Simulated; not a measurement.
CH$_{3}$ClOSi (SMILES OC=[SiH]Cl)

Input

```
crystal:
  periodic: [false, false, false]
  atoms:
    - { symbol: O, position_ang: [-0.83447, 1.55569, -0.04877] }
    - { symbol: C, position_ang: [0.16047, 0.72198, 0.44325] }
    - { symbol: Si, position_ang: [1.44745, 1.17226, 1.56181] }
    - { symbol: Cl, position_ang: [1.38157, 2.8971, 2.60332] }
    - { symbol: H, position_ang: [-1.23244, 1.15964, -0.82991] }
    - { symbol: H, position_ang: [0.20769, -0.17683, -0.15146] }
    - { symbol: H, position_ang: [2.40554, 0.23853, 2.09613] }
basis:
  gaussian: { orbitals: cc-pVDZ }
hamiltonian:
  xc: b3lyp
  dispersion: d4
relax:
  f_tol: 0.015
  max_steps: 40
output:
  orbitals: {}
```

Command:

```sh
dft run input.yaml --threads 1 --pin off --max-ram 2048MiB --backend cpu --events-out ev --progress --plain --runs-dir out
```

The fields are those of the relaxed geometry.

Level of theory: RKS B3LYP-D4/cc-pVDZ.

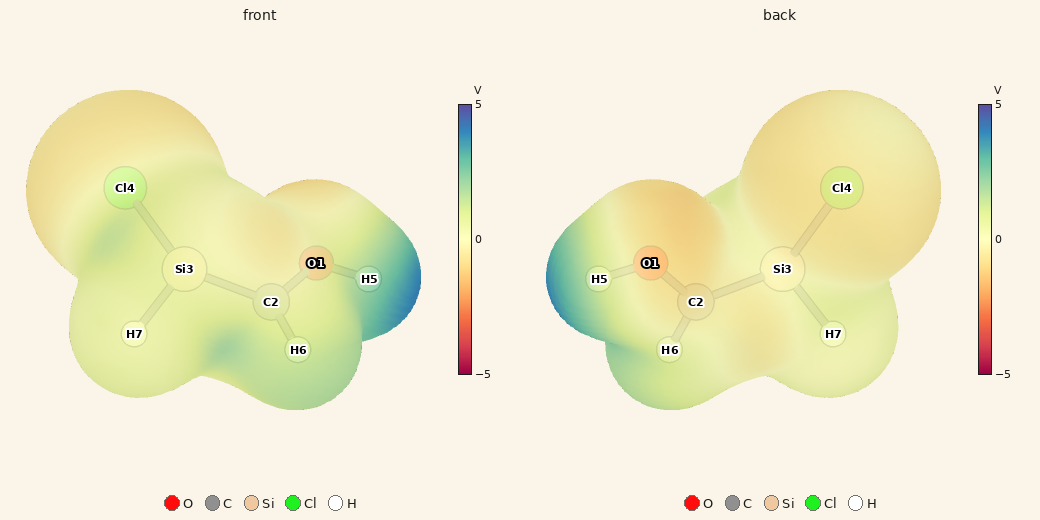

Figure 1. The molecular electrostatic potential painted on the density surface at 0.004 e/bohr³, seen from the front and from behind; red is negative and blue positive.

Describe the electrostatic potential map.

Answer. The most negative region (about −1.2 V) lies over O1, the most positive (about +4.0 V) over H5. O1 is a likely acceptor of a hydrogen bond.

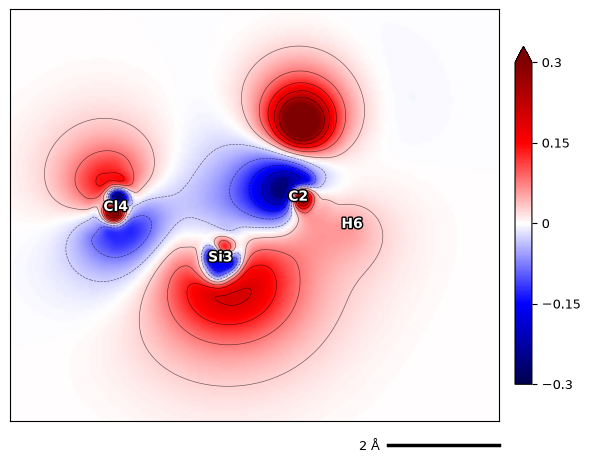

Figure 2. One frontier orbital on the plane of atoms C2, Si3 and Cl4 (values in Å⁻³ᐟ²; the overall sign is arbitrary).

Which orbital is it: HOMO or LUMO?

Answer. The HOMO, at −5.68 eV. It lies mainly on Si3 (about 45 %), C2 (about 25 %), O1 (about 15 %) and Cl4 (about 10 %); π-bonding across Si3–C2.

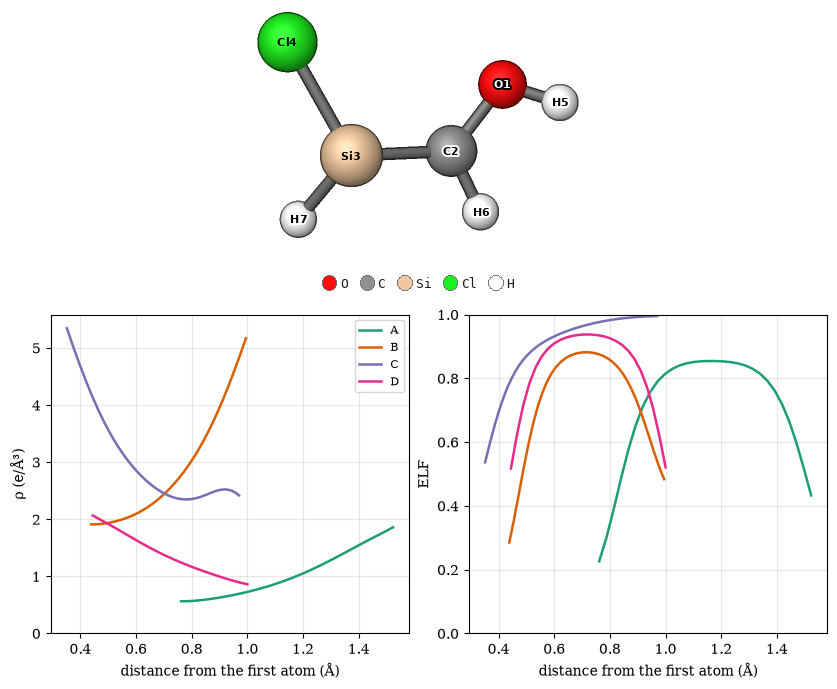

Figure 3. Total electron density and ELF along straight lines between neighbouring atoms. The curves leave out the atomic cores. The structure is drawn too.

Which curve belongs to which contact (C–O, C–Si, O–H and Si–Cl)? The first atom named is at distance zero.

Answer. Curve A: Si–Cl (2.10 Å): ρ is about 0.79 e/Å³ halfway; the ELF peaks at about 0.85 between the atoms (a polar covalent bond). Curve B: C–O (1.35 Å): ρ is about 2.3 e/Å³ halfway, with its minimum of 1.9 e/Å³ about 0.5 Å from C; the ELF peaks at about 0.90 between the atoms: a polar covalent bond. Curve C: O–H (0.97 Å): ρ at the midpoint is about 3.7 e/Å³; the ELF climbs to about 1 towards the hydrogen, as it does in any bond to H; an ordinary covalent bond to hydrogen. Curve D: C–Si (1.78 Å): ρ at the midpoint is about 1 e/Å³; the ELF peaks at about 0.95 between the atoms (localised, covalent bonding).

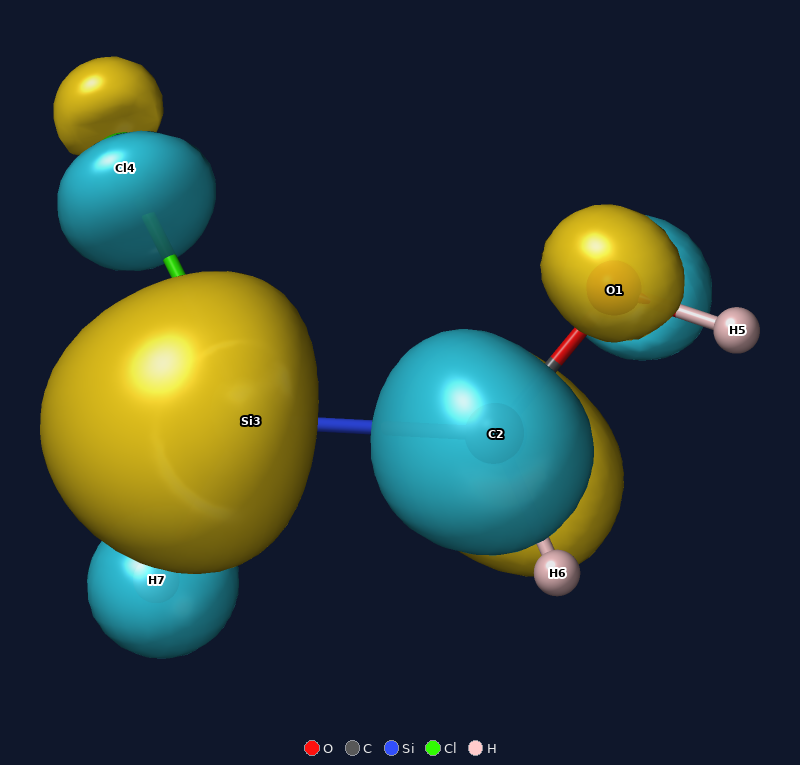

Figure 4. The LUMO at ±0.15 Å⁻³ᐟ² (yellow and cyan are the two phases), seen across its widest extent.

Where does this orbital lie, and at what energy?

Answer. Its weight (Hirshfeld) is mainly on Si3 (about 40 %), C2 (about 30 %), O1 (about 10 %), Cl4 (about 10 %) and H7 (about 5 %). Its energy is −1.87 eV.

Timing: the B3LYP-D4/cc-pVDZ relaxation behind this (7 atoms in its input) needed 36 s of wall time on one thread (processor not recorded). The program was a development build.
